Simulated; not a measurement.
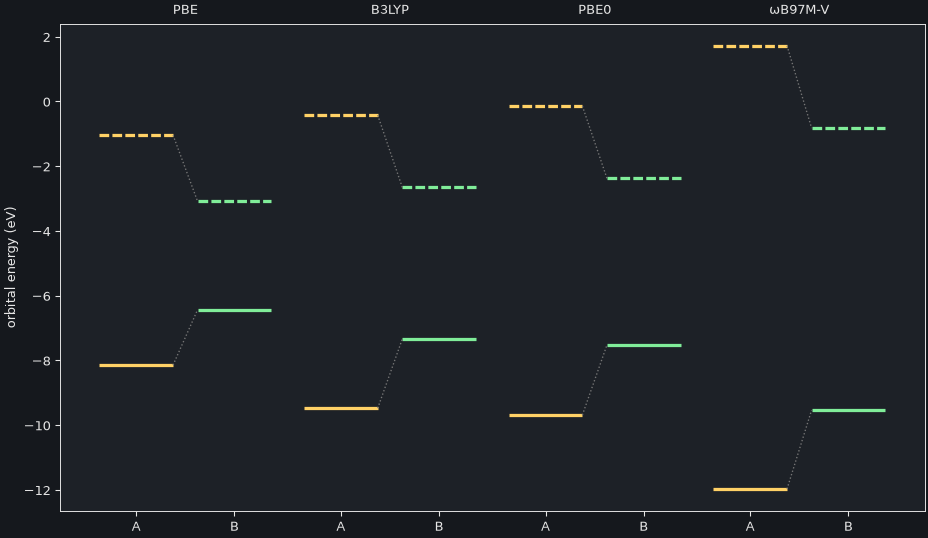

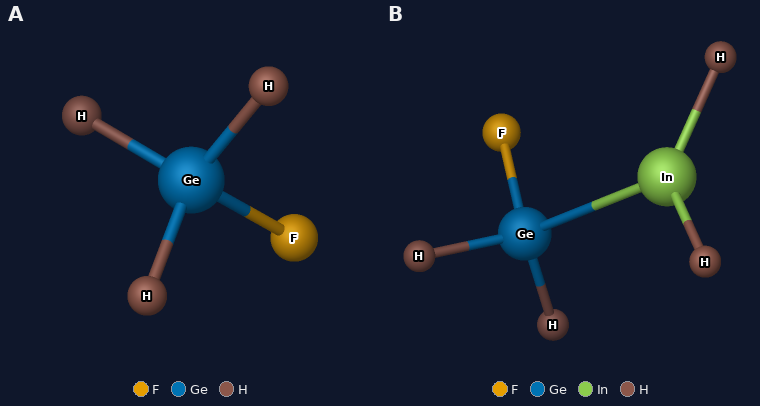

One change: A, GeH₃F (SMILES [F][GeH3]), becomes B, InGeH₄F (SMILES [F][GeH2][InH2]). H on Ge is replaced by InH₂. HOMO (solid) and LUMO (dashed) computed in def2-TZVPP at PBE0-D4/def2-TZVP geometries, both minima by their frequencies, gas phase. Empty levels above zero depend strongly on the basis.

What does the change do to HOMO and LUMO?

PBE: the HOMO rises by 1.71 eV, the LUMO falls by 2.05 eV, and the separation goes from 7.10 to 3.34 eV. B3LYP: the HOMO rises by 2.13 eV, the LUMO falls by 2.23 eV, and the separation goes from 9.05 to 4.69 eV. PBE0: the HOMO rises by 2.16 eV, the LUMO falls by 2.23 eV, and the separation goes from 9.55 to 5.15 eV. ωB97M-V: the HOMO rises by 2.43 eV, the LUMO falls by 2.54 eV, and the separation goes from 13.69 to 8.71 eV.

Do the functionals agree on the effect?

They agree on the direction for both levels; the HOMO shift lies between 1.71 and 2.43 eV and the LUMO shift between −2.54 and −2.05 eV, while the separations themselves differ by up to 6.6 eV between functionals.

Note: core potentials past krypton; spin-orbit coupling is left out, and with In it can shift these values.
